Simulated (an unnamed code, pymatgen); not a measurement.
**What does KRuCl6 look like in a diffractometer?**

```cif
data_sample
_cell_length_a 9.01056
_cell_length_b 9.01056
_cell_length_c 8.31329
_cell_angle_alpha 90.0000
_cell_angle_beta 90.0000
_cell_angle_gamma 120.0000
_space_group_name_H-M_alt 'R-3m'
_space_group_IT_number 166
loop_
_space_group_symop_operation_xyz
  'x,y,z'
  '-x,-y,-z'
  '-y,x-y,z'
  'y,-x+y,-z'
  '-x+y,-x,z'
  'x-y,x,-z'
  'y,x,-z'
  '-y,-x,z'
  'x-y,-y,-z'
  '-x+y,y,z'
  '-x,-x+y,-z'
  'x,x-y,z'
  'x+666667/1000000,y+333333/1000000,z+333333/1000000'
  '-x+666667/1000000,-y+333333/1000000,-z+333333/1000000'
  '-y+666667/1000000,x-y+333333/1000000,z+333333/1000000'
  'y+666667/1000000,-x+y+333333/1000000,-z+333333/1000000'
  '-x+y+666667/1000000,-x+333333/1000000,z+333333/1000000'
  'x-y+666667/1000000,x+333333/1000000,-z+333333/1000000'
  'y+666667/1000000,x+333333/1000000,-z+333333/1000000'
  '-y+666667/1000000,-x+333333/1000000,z+333333/1000000'
  'x-y+666667/1000000,-y+333333/1000000,-z+333333/1000000'
  '-x+y+666667/1000000,y+333333/1000000,z+333333/1000000'
  '-x+666667/1000000,-x+y+333333/1000000,-z+333333/1000000'
  'x+666667/1000000,x-y+333333/1000000,z+333333/1000000'
  'x+333333/1000000,y+666667/1000000,z+666667/1000000'
  '-x+333333/1000000,-y+666667/1000000,-z+666667/1000000'
  '-y+333333/1000000,x-y+666667/1000000,z+666667/1000000'
  'y+333333/1000000,-x+y+666667/1000000,-z+666667/1000000'
  '-x+y+333333/1000000,-x+666667/1000000,z+666667/1000000'
  'x-y+333333/1000000,x+666667/1000000,-z+666667/1000000'
  'y+333333/1000000,x+666667/1000000,-z+666667/1000000'
  '-y+333333/1000000,-x+666667/1000000,z+666667/1000000'
  'x-y+333333/1000000,-y+666667/1000000,-z+666667/1000000'
  '-x+y+333333/1000000,y+666667/1000000,z+666667/1000000'
  '-x+333333/1000000,-x+y+666667/1000000,-z+666667/1000000'
  'x+333333/1000000,x-y+666667/1000000,z+666667/1000000'
loop_
_atom_site_label
_atom_site_type_symbol
_atom_site_fract_x
_atom_site_fract_y
_atom_site_fract_z
_atom_site_occupancy
  Ru1 Ru 0.000000 0.000000 0.000000 1
  K1 K 0.000000 0.000000 0.500000 1
  Cl1 Cl 0.42792 0.21396 0.49254 1
```

The structure is made up (other elements in a known structure type) and was relaxed with DFT (PBEsol) in that symmetry; it need not be stable.

Give the powder pattern for Cu Kα (mean) X-rays, λ = 1.54184 Å, 2θ from 0° to 55° (lines of intensity 2 or more; no thermal factor).

| 2θ (°) | d (Å) | I | hkl |
| --- | --- | --- | --- |
| 15.575 | 5.6896 | 66.5 | 101 |
| 19.705 | 4.5053 | 59.8 | 110 |
| 24.261 | 3.6686 | 33.8 | 012 |
| 25.214 | 3.5320 | 42.6 | 021 |
| 31.447 | 2.8448 | 2.6 | 202 |
| 32.204 | 2.7796 | 9.0 | 211 |
| 32.306 | 2.7711 | 8.3 | 003 |
| 37.386 | 2.4054 | 100.0 | 122 |
| 38.127 | 2.3604 | 8.9 | 113 |
| 40.026 | 2.2526 | 19.8 | 220 |
| 43.194 | 2.0945 | 15.8 | 131 |
| 45.147 | 2.0083 | 3.6 | 104 |
| 47.356 | 1.9196 | 3.6 | 312 |
| 47.969 | 1.8965 | 18.6 | 033 |
| 49.704 | 1.8343 | 2.3 | 024 |
| 51.766 | 1.7660 | 11.4 | 042 |
| 52.272 | 1.7501 | 10.2 | 321 |
| 53.838 | 1.7028 | 10.3 | 410 |
| 53.972 | 1.6989 | 32.0 | 214 |

The strongest lines are 122 at 37.39°, 101 at 15.57° and 110 at 19.70°. Calculated with pymatgen: kinematic powder X-ray diffraction, neutral independent atoms without anomalous dispersion, Lorentz-polarisation factor of an unpolarised beam without monochromator. In this Laue class inequivalent planes fall at the same angle; a line is named by one strong member, which may differ between radiations.

Intensity goes as |F|² × multiplicity × Lorentz-polarisation factor, with F = Σ f exp(−B s²) × Σ exp 2πi(hx + ky + lz) over the elements, s = sin θ/λ (f in electrons):

| hkl | s (Å⁻¹) | Ru: f·T × phase sum | K: f·T × phase sum | Cl: f·T × phase sum | abs F | m | LP | I |
| --- | --- | --- | --- | --- | --- | --- | --- | --- |
| 122 | 0.208 | 34.55 × (3.00) | 13.44 × (3.00) | 11.76 × (10.30) | 265.1 | 12 | 16.8 | 100.0 |
| 131 | 0.239 | 32.99 × (3.00) | 12.54 × (-3.00) | 10.91 × (5.72) | 123.7 | 12 | 12.2 | 15.8 |
| 021 | 0.142 | 38.33 × (3.00) | 15.51 × (-3.00) | 13.88 × (6.61) | 160.2 | 6 | 39.1 | 42.6 |

For 122, |F| is 75 % of what all atoms in phase would give; for 131 it is 37 %.

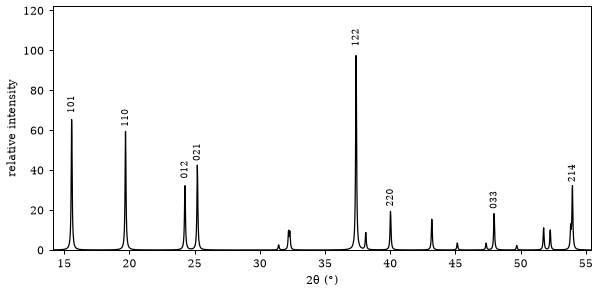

The lines, drawn with a common width; the strongest carry their indices.

Run times and hardware (KRuCl6), all on 4 threads of Arm Neoverse V1, shared host:

| program | run | level | atoms | k-mesh | cutoff | wall time |
| --- | --- | --- | --- | --- | --- | --- |
| pymatgen | X-ray powder pattern | – | – | – | – | 1.6 s |
| unnamed code | cell relaxation | PBEsol | 8 | 5×5×5 | 420 eV | 29 s |

[Logs are printed without paths, hosts, clocks, repeated set-up lines and the standing remarks that a program may print on its own settings, such as how far it seeks lower states.]

[A formula made up here can match a known compound.]
